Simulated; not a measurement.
# BaSr3Ti4O12: band edges up the ladder

Aim: the gap, band edges and levels at named points of BaSr3Ti4O12.

Computed with an electronic-structure code (DFT PBEsol, scalar-relativistic, plane waves, PAW, unless a step's input says otherwise).

That is the level of the relaxation; later steps name their own.

## Step 1: The starting structure

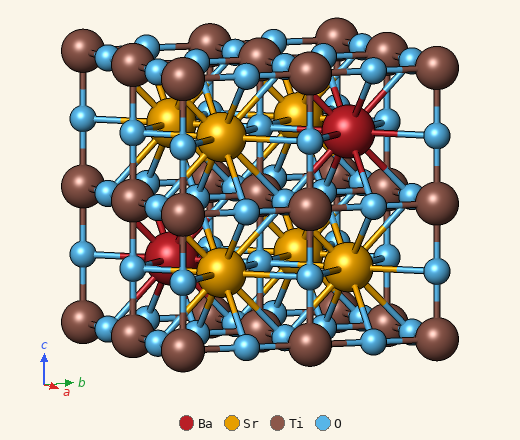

Start, viewed slightly off an axis; barium red, strontium amber, titanium brown, oxygen blue. Atoms on the faces are drawn again on the opposite ones. The cell drawn here is the conventional one.

As a file:

```cif
data_structure
_symmetry_space_group_name_H-M 'P 1'
_symmetry_Int_Tables_number 1
_cell_length_a 6.8078
_cell_length_b 6.8078
_cell_length_c 6.8078
_cell_angle_alpha 109.471
_cell_angle_beta 109.471
_cell_angle_gamma 109.471
_cell_volume 242.88
loop_
_atom_site_label
_atom_site_type_symbol
_atom_site_fract_x
_atom_site_fract_y
_atom_site_fract_z
_atom_site_occupancy
Ba1 Ba 0.50000 0.50000 0.50000 1
Sr1 Sr 0.00000 0.00000 0.50000 1
Sr2 Sr 0.00000 0.50000 0.00000 1
Sr3 Sr 0.50000 0.00000 0.00000 1
Ti1 Ti 0.00000 0.00000 0.00000 1
Ti2 Ti 0.50000 0.50000 0.00000 1
Ti3 Ti 0.50000 0.00000 0.50000 1
Ti4 Ti 0.00000 0.50000 0.50000 1
O1 O 0.00000 0.25000 0.25000 1
O2 O 0.50000 0.75000 0.25000 1
O3 O 0.50000 0.25000 0.75000 1
O4 O 0.00000 0.75000 0.75000 1
O5 O 0.25000 0.00000 0.25000 1
O6 O 0.75000 0.50000 0.25000 1
O7 O 0.75000 0.00000 0.75000 1
O8 O 0.25000 0.50000 0.75000 1
O9 O 0.25000 0.25000 0.00000 1
O10 O 0.75000 0.75000 0.00000 1
O11 O 0.75000 0.25000 0.50000 1
O12 O 0.25000 0.75000 0.50000 1
```

## Step 2: Probe: one point at the start

Input file input.yaml:

```yaml
crystal:
  lattice:
    - [-3.93046, 3.93046, 3.93046]
    - [3.93046, -3.93046, 3.93046]
    - [3.93046, 3.93046, -3.93046]
  atoms:
    - { symbol: Ba, position: [0.5, 0.5, 0.5] }
    - { symbol: Sr, position: [0.0, 0.0, 0.5] }
    - { symbol: Sr, position: [0.0, 0.5, 0.0] }
    - { symbol: Sr, position: [0.5, 0.0, 0.0] }
    - { symbol: Ti, position: [0.0, 0.0, 0.0] }
    - { symbol: Ti, position: [0.5, 0.5, 0.0] }
    - { symbol: Ti, position: [0.5, 0.0, 0.5] }
    - { symbol: Ti, position: [0.0, 0.5, 0.5] }
    - { symbol: O, position: [0.0, 0.25, 0.25] }
    - { symbol: O, position: [0.5, 0.75, 0.25] }
    - { symbol: O, position: [0.5, 0.25, 0.75] }
    - { symbol: O, position: [0.0, 0.75, 0.75] }
    - { symbol: O, position: [0.25, 0.0, 0.25] }
    - { symbol: O, position: [0.75, 0.5, 0.25] }
    - { symbol: O, position: [0.75, 0.0, 0.75] }
    - { symbol: O, position: [0.25, 0.5, 0.75] }
    - { symbol: O, position: [0.25, 0.25, 0.0] }
    - { symbol: O, position: [0.75, 0.75, 0.0] }
    - { symbol: O, position: [0.75, 0.25, 0.5] }
    - { symbol: O, position: [0.25, 0.75, 0.5] }
basis:
  ecutwfc: 420
kpoints:
  mp_grid: { grid: [4, 4, 4] }
hamiltonian:
  xc: pbesol
scf:
  occupations: { method: gaussian, width: 0.1 }
output:
  forces: true
  stress: true
  eigenvalues: true
```

The run is started by

```
dft run input.yaml --threads 4 --pin off --max-ram 10240MiB --backend cpu --events-out ev --progress --plain --runs-dir out
```

Log (excerpt; [...] marks lines left out):

```text
Warning: RAYON_NUM_THREADS=4 ignored (pool sized by the plan → 4); use --threads N
[...]
Pseudopotentials: kind: paw
Pseudopotential: Ba, paw, valence charge 10, recommended cutoff 420 eV (normal), Ba.paw
Pseudopotential: Sr, paw, valence charge 10, recommended cutoff 420 eV (normal), Sr.paw
Pseudopotential: Ti, paw, valence charge 12, recommended cutoff 420 eV (normal), Ti.paw
Pseudopotential: O, paw, valence charge 6, recommended cutoff 420 eV (normal), O.paw
Functional definition: PBEsol
[...]
Crystal: 20 atoms, lattice volume = 242.879 Å³
Basis set: ecut = 420 eV, 4753 PW (Γ), exchange–correlation on 96×96×96 points (8 copies of the dense FFT grid, shifted against one another)
Bands: 100, of which v1, the nominal top of the filled ones, is band 80 counted from 1 (79 counted from 0)
Symmetry: 48 space group operations
Space group: Im-3m (ITA 229), of the structure as read, at distance tolerance 6.2e-5 Å
k-points: 8 of 64
[...]
SCF iter   1: F=—  HF=-32999.215072 eV  |F-HF|=—  |Δ(HF+E_count)|=         —  Δρ=1.70e-2  dr2=6.03e-1  ethr=1.77e-3  ⟨swp⟩=8.4  Hψ=3867  notcnv=0  defer=4
[...]
SCF iter   7: F=-32999.082468 eV  HF=-32999.082468 eV  |F-HF|=1.48e-9  |Δ(HF+E_count)|=   6.67e-8  Δρ=1.45e-6  dr2=4.01e-9  ethr=6.25e-11  ⟨swp⟩=10.4  Hψ=3245  notcnv=0
[...]
SCF converged after 7 iterations
Free energy (F): -32999.082468 eV
[...]
E sigma→0 (E₀):  -32999.082468 eV
Fermi energy:    10.831063 eV
[...]
--- Forces (eV/Å), atoms counted from 1 ---
  atom   1  Ba     0.00000000    -0.00000000     0.00000000
  atom   2  Sr    -0.00000000    -0.00000000     0.00000000
  atom   3  Sr    -0.00000000    -0.00000000    -0.00000000
  atom   4  Sr    -0.00000000     0.00000000    -0.00000000
  atom   5  Ti     0.00000000    -0.00000000    -0.00000000
  atom   6  Ti     0.00000000    -0.00000000    -0.00000000
  atom   7  Ti     0.00000000     0.00000000     0.00000000
  atom   8  Ti     0.00000000    -0.00000000     0.00000000
[...]
--- Stress (GPa, compression-positive) ---
       -2.523523      -0.000000      -0.000000
        0.000000      -2.523523       0.000000
       -0.000000       0.000000      -2.523523
  P = ⅓ Tr σ = -2.5235 GPa (-25.235 kbar)
--- Band table (eV; the first three rows and the last of 8) ---
[...]
```

Run time: 7 s. Hardware: 4 threads of Intel Xeon at 2.70GHz, shared host; peak memory 0.98 GiB.

The probe gives pressure -2.5 GPa, largest force 0.25 eV/Å, gap on this mesh 1.82 eV. The gap decides the next run's mesh: 6×6×6 points and a smearing of 0.02 eV.

## Step 3: The relaxation

input.yaml, as its differences from that of step 2:

```diff
@@ -29,3 +29,3 @@
 kpoints:
-  mp_grid: { grid: [4, 4, 4] }
+  mp_grid: { grid: [6, 6, 6] }
 hamiltonian:
@@ -33,3 +33,3 @@
 scf:
-  occupations: { method: gaussian, width: 0.1 }
+  occupations: { method: gaussian, width: 0.02 }
 output:
@@ -38 +38,10 @@
   eigenvalues: true
+  write_density: true
+  write_potential: true
+  elf: true
+  volumetric_format: npy
+relax:
+  adjacent_minimum: "off"
+  f_tol: 0.005
+  max_steps: 80
+  cell: { stress_tol: 0.05 }
```

The run is started by

```
dft run input.yaml --threads 4 --pin off --max-ram 10240MiB --backend cpu --events-out ev --progress --plain --runs-dir out
```

Log:

```text
Warning: RAYON_NUM_THREADS=4 ignored (pool sized by the plan → 4); use --threads N
Engine: dft, x86_64-unknown-linux-gnu
[... 6 set-up lines as earlier in the session ...]
  exchange = pbesol_x
  correlation = pbesol_c
Crystal: 20 atoms, lattice volume = 242.879 Å³
Basis set: ecut = 420 eV, 4753 PW (Γ), exchange–correlation on 96×96×96 points (8 copies of the dense FFT grid, shifted against one another)
Bands: 100, of which v1, the nominal top of the filled ones, is band 80 counted from 1 (79 counted from 0)
[... 2 set-up lines as earlier in the session ...]
k-points: 16 of 216
Non-local potential: Ba, projectors of the file, l = 0: 3, l = 1: 2, l = 2: 2, l = 3: 2
Non-local potential: Sr, projectors of the file, l = 0: 3, l = 1: 2, l = 2: 2
Non-local potential: Ti, projectors of the file, l = 0: 3, l = 1: 2, l = 2: 3, l = 3: 1
Non-local potential: O, projectors of the file, l = 0: 2, l = 1: 2, l = 2: 1
PAW form: soft (Blöchl's): semilocal exchange-correlation on the pseudo side does not see the compensation charge
PAW frozen core: Ba, regenerated for the run's functional, and the local potential with it (the file was generated under x = pbe(κ = 0.804, μ = 0.2195149727645171), c = pbe(β = 0.06672455060314922))
PAW frozen core: Sr, regenerated for the run's functional, and the local potential with it (the file was generated under x = pbe(κ = 0.804, μ = 0.2195149727645171), c = pbe(β = 0.06672455060314922))
PAW frozen core: Ti, regenerated for the run's functional, and the local potential with it (the file was generated under x = pbe(κ = 0.804, μ = 0.2195149727645171), c = pbe(β = 0.06672455060314922))
PAW frozen core: O, regenerated for the run's functional, and the local potential with it (the file was generated under x = pbe(κ = 0.804, μ = 0.2195149727645171), c = pbe(β = 0.06672455060314922))
PAW one-centre angular grid: Ba, 194 points (default); XC on 64 Gauss nodes
PAW one-centre angular grid: Sr, 110 points (default); XC on 64 Gauss nodes
PAW one-centre angular grid: Ti, 590 points (default); XC on 64 Gauss nodes
PAW one-centre angular grid: O, 110 points (default); XC on 64 Gauss nodes
Initial density: superposition of atomic densities (neutral atoms: chi_scale 0, normalization atom), corrected by the library's trained network
Initial wavefunctions: pseudopotential atomic-orbital guess
Functional: x = pbesol(κ = 0.804, μ = 0.12345679012345678), c = pbesol(β = 0.046)
SCF iter   1: F=—  HF=-32999.211993 eV  |F-HF|=—  |Δ(HF+E_count)|=         —  Δρ=1.71e-2  dr2=6.09e-1  ethr=1.77e-3  ⟨swp⟩=6.8  Hψ=7006  notcnv=0  defer=35
preconditioner: auto → Resta (q_TF=auto, 2.545 Å⁻¹)  ε∞=5.8  [insulator: Δε(μ)=1.621 eV  Ē_g=11.965 eV  σ=0.020 eV  W_gap=1.00  n_scr=78 (ndim 8)  ℏωp=26.3 eV  f_vac=0.000  D(μ)=0.00/eV (n_scr^D=0)  ε∞_Penn≈5.8]
SCF iter   2: F=—  HF=-32999.089591 eV  |F-HF|=—  |Δ(HF+E_count)|=   1.22e-1  Δρ=4.20e-3  dr2=4.90e-2  ethr=3.80e-4  ⟨swp⟩=2.0  Hψ=2533  notcnv=0  defer=198
SCF iter   3: F=—  HF=-32999.082400 eV  |F-HF|=—  |Δ(HF+E_count)|=   7.19e-3  Δρ=1.32e-3  dr2=4.48e-3  ethr=3.06e-5  ⟨swp⟩=2.1  Hψ=2106  notcnv=0  defer=198
SCF iter   4: F=—  HF=-32999.081915 eV  |F-HF|=—  |Δ(HF+E_count)|=   4.85e-4  Δρ=1.30e-4  dr2=2.85e-5  ethr=2.80e-6  ⟨swp⟩=2.0  Hψ=1929  notcnv=0  defer=198
SCF iter   5: F=—  HF=-32999.081519 eV  |F-HF|=—  |Δ(HF+E_count)|=   3.96e-4  Δρ=2.91e-5  dr2=1.86e-6  ethr=1.78e-8  ⟨swp⟩=2.0  Hψ=2654  notcnv=0  defer=198
SCF iter   6: F=—  HF=-32999.081520 eV  |F-HF|=—  |Δ(HF+E_count)|=   1.34e-6  Δρ=6.12e-6  dr2=1.12e-7  ethr=1.16e-9  ⟨swp⟩=2.0  Hψ=2378  notcnv=0  defer=198
SCF iter   7: F=-32999.081520 eV  HF=-32999.081520 eV  |F-HF|=1.48e-9  |Δ(HF+E_count)|=   5.65e-8  Δρ=1.12e-6  dr2=4.27e-9  ethr=6.25e-11  ⟨swp⟩=18.0  Hψ=14874  notcnv=0
SCF 1 converged in 7 iterations: F = -32999.081520 eV  dr2 = 4.27e-9
relax step   1: F+E_penalty+E_count = -32999.08152002 eV  Δ(F+E_penalty+E_count) = +0.000e0 eV  max|allowed force component| = 1.761e-1 eV/Å  Δτ_max = 0.0000 Å  P = -2.523 GPa  Ω = 242.879 Å³  (7 SCF iters, dr2 threshold 1.00e-7 eV, accepted)
[... 14 lines left out ...]
relax step   2: F+E_penalty+E_count = -32999.14360897 eV  Δ(F+E_penalty+E_count) = -6.209e-2 eV  max|allowed force component| = 9.808e-2 eV/Å  Δτ_max = 0.0319 Å  P = -0.174 GPa  Ω = 239.597 Å³  energy of the carried Pulay correction = +1.276e-2 eV  (6 SCF iters, dr2 threshold 2.00e-6 eV, accepted)
[... 12 lines left out ...]
relax step   3: F+E_penalty+E_count = -32999.15345734 eV  Δ(F+E_penalty+E_count) = -9.848e-3 eV  max|allowed force component| = 3.073e-6 eV/Å  Δτ_max = 0.0111 Å  P = -0.007 GPa  Ω = 239.448 Å³  energy of the carried Pulay correction = +1.334e-2 eV  (6 SCF iters, dr2 threshold 6.01e-7 eV, accepted)
[... 11 lines left out ...]
relax step   4: F+E_penalty+E_count = -32999.14081271 eV  Δ(F+E_penalty+E_count) = +1.264e-2 eV  max|allowed force component| = 6.041e-5 eV/Å  Δτ_max = 0.0000 Å  P = -0.098 GPa  Ω = 239.448 Å³  stress off target by 9.78e-2 GPa  SCF on the basis re-selected at this cell (its energy is not comparable with the rows above)  (6 SCF iters)
[... 13 lines left out ...]
relax step   5: F+E_penalty+E_count = -32999.14134748 eV  Δ(F+E_penalty+E_count) = -5.348e-4 eV  max|allowed force component| = 1.011e-5 eV/Å  Δτ_max = 0.0000 Å  P = +0.001 GPa  Ω = 239.322 Å³  energy of the carried Pulay correction = +4.968e-4 eV  (6 SCF iters, accepted)
[... 15 lines left out ...]
relax step   6: F+E_penalty+E_count = -32999.14084008 eV  Δ(F+E_penalty+E_count) = +5.074e-4 eV  max|allowed force component| = 9.905e-6 eV/Å  Δτ_max = 0.0000 Å  P = -0.001 GPa  Ω = 239.322 Å³  stress off target by 8.32e-4 GPa  SCF on the basis re-selected at this cell (its energy is not comparable with the rows above)  (8 SCF iters)
basis re-selected at this cell: Δ(F+E_penalty+E_count) = +5.074e-4 eV, ΔP = -0.002 GPa vs the last step (what re-selecting the basis moved, of the pressure what is left beyond the Pulay correction that the steps carried, after the strain that the cell walked since its last selection, with what the two solves' SCF thresholds leave and, on support functions, any second-order correction that the steps lacked; it is no measure of the basis error at this ecutwfc). This SCF's stress stands 8.32e-4 GPa from its target on what of the cell is left free (relax.cell.stress_tol is 5.00e-2 GPa) and its largest allowed force component is 9.90e-6 eV/Å (relax.f_tol is 5.00e-3 eV/Å): within both
SCF converged after 8 iterations
Free energy (F): -32999.140840 eV
Harris-Foulkes:  -32999.140840 eV  (|F-HF|=0.00e0)
Internal energy: -32999.140840 eV  (E = F + TS)
E sigma→0 (E₀):  -32999.140840 eV
Fermi energy:    11.055455 eV
--- Per-component energies (eV) ---
  E_band       = -734.855537
  E_kinetic    = 4107.760561
  E_local      = -9167.125991  (includes V_loc(G=0)·N_el)
  E_nonlocal   = 1261.465752
  E_hartree    = 3284.034438
  E_xc         = -1959.898824
  E_vxc        = -2250.933815  (∫ρ·V_xc dr)
  E_paw        = -18980.453150  (= ΣΔE_a)
  E_vpaw       = -1254.121131  (= ΣTr[D̂ρ^β])
  E_aug_tail   = 0.030210  (compensation charges beyond the density's cutoff)
  E_ewald      = -11546.489303
  E_core_change = 1.535468  (= ΣΔE_core)
  E_smearing   = -0.000000  (= −TS)
  E_closure    = 0.000000  (closes the sum)
  Σ components = -32999.140840   (vs F -32999.140840, Δ=0.00e0)
--- Forces (eV/Å), atoms counted from 1 ---
  atom   1  Ba     0.00000000    -0.00000000     0.00000000
  atom   2  Sr    -0.00000000    -0.00000000     0.00000000
  atom   3  Sr    -0.00000000    -0.00000000    -0.00000000
  atom   4  Sr     0.00000000     0.00000000    -0.00000000
  atom   5  Ti     0.00000000    -0.00000000    -0.00000000
  atom   6  Ti     0.00000000    -0.00000000     0.00000000
  atom   7  Ti     0.00000000    -0.00000000    -0.00000000
  atom   8  Ti     0.00000000    -0.00000000     0.00000000
  atom   9  O      0.00000000    -0.00000990    -0.00000990
  atom  10  O      0.00000000    -0.00000990     0.00000990
  atom  11  O     -0.00000000     0.00000990    -0.00000990
  atom  12  O     -0.00000000     0.00000990     0.00000990
  atom  13  O     -0.00000990    -0.00000000    -0.00000990
  atom  14  O     -0.00000990    -0.00000000     0.00000990
  atom  15  O      0.00000990     0.00000000     0.00000990
  atom  16  O      0.00000990     0.00000000    -0.00000990
  atom  17  O     -0.00000990    -0.00000990     0.00000000
  atom  18  O      0.00000990     0.00000990     0.00000000
  atom  19  O     -0.00000990     0.00000990     0.00000000
  atom  20  O      0.00000990    -0.00000990     0.00000000
  max |Σ_I F_I| component: 3.79e-19 eV/Å
--- Stress (GPa, compression-positive) ---
       -0.000832       0.000000      -0.000000
        0.000000      -0.000832       0.000000
        0.000000       0.000000      -0.000832
  P = ⅓ Tr σ = -0.0008 GPa (-0.008 kbar)
--- Band table (eV; the first three rows and the last of 16) ---
  k-point 0: bands = ["-45.9732", "-45.9706", "-45.9706", "-45.9706", "-22.4194", "-22.4194", "-22.4194", "-22.4184", "-22.4184", "-22.4184", "-22.3753", "-22.3504", "-22.3504", "-22.3504", "-22.3460", "-22.3434", "-22.3434", "-22.3422", "-22.3422", "-14.2922", "-7.0999", "-6.5259", "-6.5259", "-6.5259", "-6.3302", "-6.3302", "-6.3302", "-6.1785", "-6.1785", "-6.1673", "-6.1673", "-6.1673", "-4.3588", "-4.3588", "-4.3588", "-4.1753", "-4.1753", "-4.1753", "-3.9869", "-3.9869", "-3.9869", "0.4116", "0.4116", "0.4116", "5.4286", "5.4286", "5.6017", "5.6017", "5.6017", "5.7335", "5.9774", "5.9774", "5.9774", "7.2034", "7.2034", "7.2034", "7.2832", "7.2832", "7.2832", "7.4135", "7.4135", "7.4135", "8.3860", "8.3860", "8.4742", "8.5261", "8.5261", "8.5261", "8.9371", "8.9371", "8.9371", "8.9936", "8.9936", "8.9936", "9.8671", "9.8671", "9.8671", "10.0437", "10.0437", "10.0777", "11.9749", "11.9749", "11.9749", "13.9479", "13.9479", "13.9479", "13.9602", "13.9602", "13.9602", "14.3845", "14.4094", "14.4094", "14.5174", "14.5174", "15.3940", "15.3940", "15.4807", "15.4807", "15.4807", "16.5588"]
[... 3 lines left out ...]
--- Relaxed structure (4 steps of the walk, 4 accepted, 2 SCFs on fresh bases) ---
  F+E_penalty+E_count = -32999.14084008 eV   max|allowed force component| = 9.905e-6 eV/Å   (the final SCF, on the basis selected at the relaxed cell)
  cell:  # Å, volume = 239.3222 Å³
    - [-3.9111787263326243, 3.9111787263326243, 3.9111787263326243]
    - [3.9111787263326243, -3.9111787263326243, 3.9111787263326243]
    - [3.9111787263326243, 3.9111787263326243, -3.9111787263326243]
  atoms:
    - { symbol: Ba, position: [0.5, 0.5, 0.5] }
    - { symbol: Sr, position: [0.0, 0.0, 0.5] }
    - { symbol: Sr, position: [0.0, 0.5, 0.0] }
    - { symbol: Sr, position: [0.5, 0.0, 0.0] }
    - { symbol: Ti, position: [3.3079984888164504e-20, -4.409227953171642e-20, -1.0990744164797353e-20] }
    - { symbol: Ti, position: [0.5, 0.5, -1.0990744164797365e-20] }
    - { symbol: Ti, position: [0.5, -4.4092279531716416e-20, 0.5] }
    - { symbol: Ti, position: [3.307998488816455e-20, 0.5, 0.5] }
    - { symbol: O, position: [-0.003743778114306561, 0.24812811094284673, 0.24812811094284673] }
    - { symbol: O, position: [0.4999999999999999, 0.7518718890571532, 0.24812811094284673] }
    - { symbol: O, position: [0.4999999999999999, 0.24812811094284673, 0.7518718890571532] }
    - { symbol: O, position: [0.0037437781143065613, 0.7518718890571532, 0.7518718890571532] }
    - { symbol: O, position: [0.24812811094284673, -0.0037437781143065613, 0.24812811094284673] }
    - { symbol: O, position: [0.7518718890571532, 0.4999999999999999, 0.24812811094284673] }
    - { symbol: O, position: [0.7518718890571532, 0.0037437781143065613, 0.7518718890571532] }
    - { symbol: O, position: [0.24812811094284673, 0.4999999999999999, 0.7518718890571532] }
    - { symbol: O, position: [0.24812811094284673, 0.24812811094284673, -0.0037437781143065613] }
    - { symbol: O, position: [0.7518718890571532, 0.7518718890571532, 0.0037437781143065613] }
    - { symbol: O, position: [0.7518718890571532, 0.24812811094284673, 0.4999999999999999] }
    - { symbol: O, position: [0.24812811094284673, 0.7518718890571532, 0.4999999999999999] }
```

It took 93 s on 4 threads of Intel Xeon at 2.70GHz, shared host; peak memory 1.1 GiB.

Step by step:

| step | E - E(step 1) (eV/cell) | largest force component (eV/Å) | pressure (GPa) | volume (Å³) |
| --- | --- | --- | --- | --- |
| 1 | 0.0000 | 0.1761 | -2.52 | 242.88 |
| 2 | -0.0621 | 0.0981 | -0.17 | 239.60 |
| 3 | -0.0719 | 0.0000 | -0.01 | 239.45 |
| 4 | -0.0593 | 0.0001 | -0.10 | 239.45 |
| 5 | -0.0598 | 0.0000 | 0.00 | 239.32 |
| 6 | -0.0593 | 0.0000 | 0.00 | 239.32 |

Step 1 is the start. Steps 4, 6 each repeat the geometry before them on a plane-wave basis chosen anew, so the energy can jump there without any move.

Lengths and angles in the start's conventional setting:

|  | before | after | change |
| --- | --- | --- | --- |
| a (Å) | 7.861 | 7.822 | -0.5 % |
| b (Å) | 7.861 | 7.822 | -0.5 % |
| c (Å) | 7.861 | 7.822 | -0.5 % |
| volume (Å³/atom) | 12.14 | 11.97 | -1.5 % |
| shortest distance (Å) | 1.965 | 1.956 | -0.5 % |
| space group (0.01 Å) | Im-3m | Im-3m | same |

Forces and stress were held to the start's 48 operations: a distortion of lower symmetry was not tested.

The maps below are laid out on this run's own conventional cell (a, b, c = 7.822, 7.822, 7.822 Å).

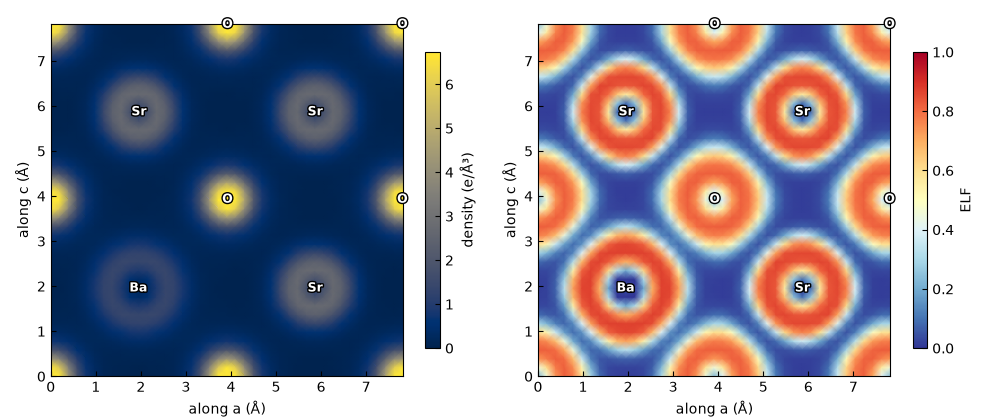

Density (left) and ELF (right) in a lattice plane of the grid's cell (edges 7.82 and 7.82 Å, at 0.250 of the third edge), which holds Ba and Sr and O. Only atoms in the plane are labelled; the density scale stops at 6.73 e/Å³. Both are smooth fields of the valence electrons: close to the nuclei they are not physical.

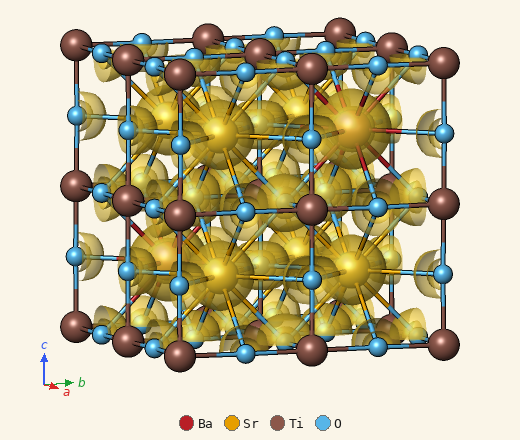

Surface of ELF = 0.77, drawn in one cell.

Maxima of ELF outside the ion cores: 0.83 in the shell around O, 0.6 Å from O.

[end of part 1 of 2]
